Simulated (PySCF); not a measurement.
## Electronic structure of CH9FOSi3 (SMILES FC[SiH2]O[SiH2][SiH3]) in real space

Input

```
{"job": {"kind": "nmr", "xc": "PBE0", "basis": "pcSseg-1"}, "charge": 0, "multiplicity": 1}
F     -1.455640    -0.130269    -1.347264
C     -2.182820     0.577217    -0.399673
Si    -0.957642     1.259788     0.874070
O     -0.067515    -0.016028     1.441692
Si     0.845701    -1.271298     0.819460
Si     2.164544    -0.538295    -0.981321
H     -2.761135     1.370179    -0.906312
H     -2.906588    -0.109770     0.074209
H     -1.691655     1.897204     2.003174
H     -0.062309     2.253732     0.209045
H     -0.049236    -2.390477     0.393556
H      1.722700    -1.770450     1.920207
H      1.310735     0.003125    -2.080288
H      2.971517    -1.686576    -1.502039
H      3.103388     0.534425    -0.525609
```

Command:

```sh
OMP_NUM_THREADS=1 python probes_run.py task.json out
```

Geometry: PBE0-D3(BJ)/def2-SVP.

All numbers below come from PBE0/pcSseg-1, SCF density, gas phase, non-relativistic (PySCF 2.14.0).

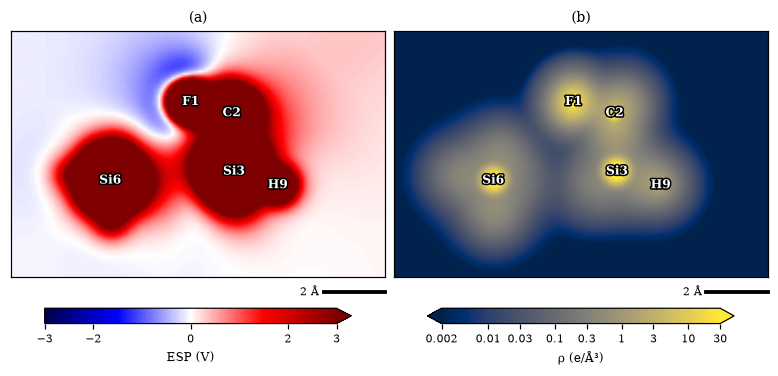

Figure 1. (a) electrostatic potential; (b) electron density on the plane of atoms F1, C2 and Si3.

> What does the map show?

Atoms in the plane: F, C, Si and H.
C–F (1.39 Å): the density is about 2 e/Å³ at the midpoint, with its minimum of 1.6 e/Å³ about 0.5 Å from C.
C–Si (1.89 Å): ρ is about 0.98 e/Å³ halfway.
Si–H (1.49 Å): ρ at the midpoint is about 0.8 e/Å³.
In this plane, outside the dense part of the molecule, the potential is most negative (−1.1 V) near F1.

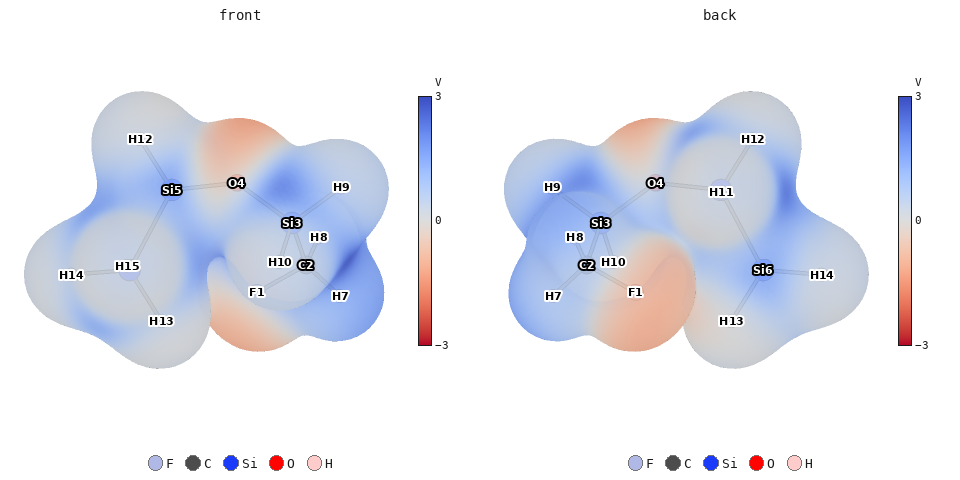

Figure 2. The electrostatic potential painted on the density surface at 0.004 e/bohr³, seen from the front and from behind; the colour scale runs from red (negative) to blue (positive).

> Where is the surface potential most negative and most positive?

The most negative region (about −1.1 V) lies over O4, the most positive (about +2.3 V) over Si3. O4 is a likely acceptor of a hydrogen bond.

> What dipole moment does the calculation give?

Its dipole moment is 1.68 D.

Run time: the PBE0/pcSseg-1 NMR shielding run behind this (15 atoms in its input) needed 26 s (wall time) on one thread of Arm Neoverse V1, with a peak memory of 1.3 GiB. The host was shared with other jobs, which can slow a run.
